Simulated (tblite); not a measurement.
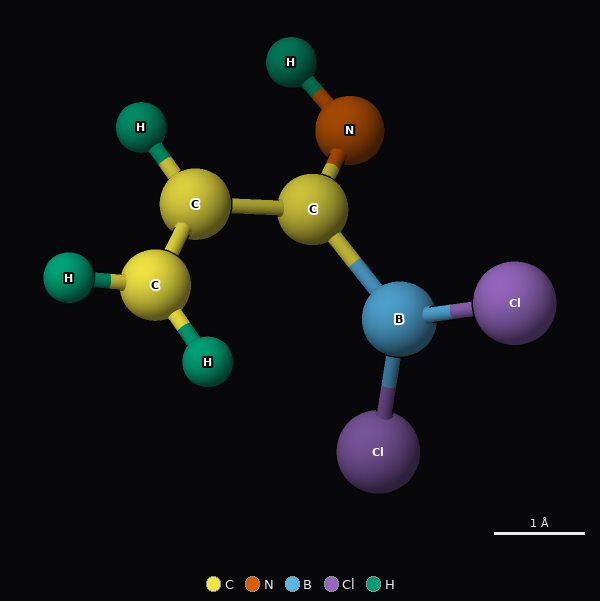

*The structure as given in the input (ball-and-stick view, seen at a tilt).*

Bond lengths as drawn: B–C 1.60 Å, B–Cl 1.71 Å, C–C 1.33 to 1.47 Å, C–H 1.08 Å, C–N 1.27 Å and H–N 1.02 Å.

# Frequency calculation of C3H4BCl2N

The run: frequency calculation of C3H4BCl2N. Method and program: GFN2-xTB harmonic vibrations, gas phase (tblite 0.8.0).

It belongs to a series of runs on one base structure; here: H on C replaced by BCl2.

Input file:
```
{"job": {"kind": "ir", "xc": "GFN2-xTB", "basis": "xTB"}, "charge": 0, "multiplicity": 1}
C     -1.172913    -0.991437     0.752716
C     -1.016721     0.102209     0.016784
C      0.285348     0.620610    -0.427399
N      0.415520     1.676651    -1.122683
B      1.621985    -0.162127    -0.039455
Cl     2.096989    -1.539099    -0.937924
Cl     2.593283     0.387537     1.251759
H     -2.146764    -1.335050     1.059038
H     -0.331302    -1.583379     1.073475
H     -1.877064     0.684410    -0.294519
H     -0.462935     2.142346    -1.357754
```

The first line tells a small driver script what to run in tblite; the rest is the geometry in Å.

Hardware: 1 CPU thread, shared host.

Run as:
```bash
OMP_NUM_THREADS=1 python <driver script> task.json out
```

What the program printed:
```
mode    cm-1     km/mol
  1       8.3      1.11
  2      85.0      0.68
  3     105.5      1.84
  4     124.6      0.58
  5     207.3      0.20
  6     294.1     10.05
  7     408.6      2.71
  8     422.8      1.13
  9     506.1     28.16
 10     566.6     10.14
 11     643.1      1.59
 12     787.6     81.96
 13     868.3     44.84
 14     886.8    101.57
 15     910.6     17.98
 16     978.7      4.27
 17    1009.7     31.29
 18    1107.6     18.23
 19    1270.4     14.30
 20    1298.2     86.59
 21    1397.6      8.25
 22    1637.1     73.68
 23    1669.8      4.58
 24    3034.7     31.96
 25    3099.5     11.16
 26    3127.0     44.12
 27    3276.6     34.26
```

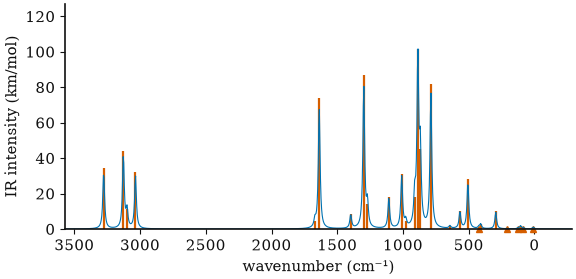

*Harmonic infrared spectrum, unscaled: sticks (degenerate modes added up, dark ones marked on the axis) with a Lorentzian envelope of 16 cm⁻¹ full width, scaled to the tallest stick.*

27 modes from 8 to 3277 cm⁻¹, none imaginary. The strongest line is at 887 cm⁻¹ (102 km/mol).

Results in brief:

- outcome: converged
- total energy: −590.6691 eV
- zero-point energy: 42.5040 kcal/mol
- peak memory: 0.17 GiB

The GFN2-xTB harmonic vibrations run behind this (11 atoms in its input) took 0.37 s of wall time on one thread of Arm Neoverse V1. The machine was shared, so the time is rough.
